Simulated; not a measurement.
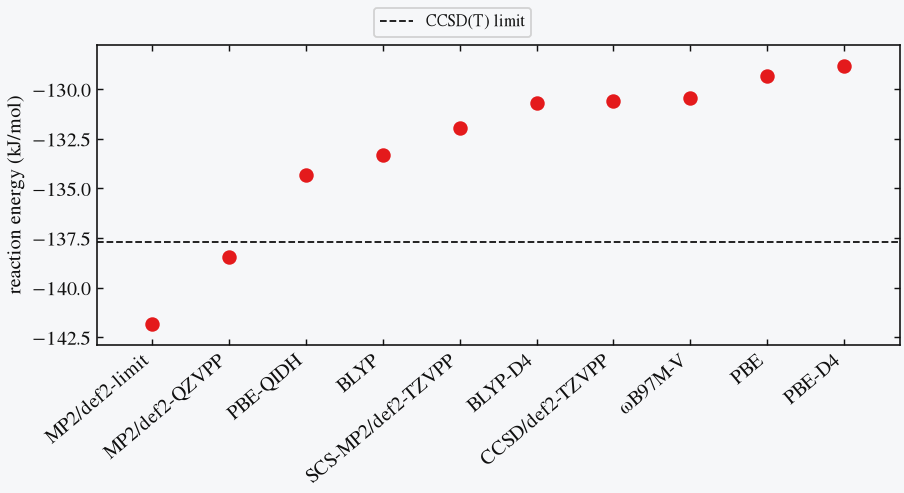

Electronic reaction energy of CH₄FNSe (NC(F)[SeH]) + SnHF₃ ([F][SnH]([F])[F]) → SnHSeF₃ ([F][Sn]([F])([F])[SeH]) + CH₄FN (NCF) (SMILES in brackets) at several levels (functionals in def2-TZVPP unless a basis is named), isolated molecules at PBE0-D4 triple-zeta geometries, minima by their frequencies, no zero-point or thermal terms. The line is frozen-core CCSD(T) at the basis limit (MP2 extrapolated from triple and quadruple zeta, plus CCSD(T) less MP2 in a smaller set). PBE-QIDH holds a correlation term that converges slowly with the basis, so part of the distance to the limit is basis error. No dispersion term is added to PBE-QIDH, BLYP and PBE. The distance of MP2/def2-QZVPP, SCS-MP2/def2-TZVPP and CCSD/def2-TZVPP to the limit includes basis error. Core potentials past Kr. The limit lies 8.8 kJ/mol from CCSD(T)/def2-TZVPP, so the line itself is uncertain by a part of that.

### What range do the values span, the line included?

From −141.8 kJ/mol (MP2/def2-limit) to −128.8 kJ/mol (PBE-D4).

### Give the values.

```
             level  kJ/mol  less CCSD(T) limit
    MP2/def2-limit  −141.8                −4.2
    MP2/def2-QZVPP  −138.4                −0.7
          PBE-QIDH  −134.3                 3.4
              BLYP  −133.3                 4.4
SCS-MP2/def2-TZVPP  −131.9                 5.8
           BLYP-D4  −130.7                 7.0
   CCSD/def2-TZVPP  −130.6                 7.1
           ωB97M-V  −130.4                 7.3
               PBE  −129.3                 8.4
            PBE-D4  −128.8                 8.9
     CCSD(T) limit  −137.7                 0.0
```

Caveats: no scalar relativity up to krypton; outer-core shells are correlated without core-valence functions, which makes the correlated values less sure; spin-orbit coupling is left out, and with Sn it can shift these values.
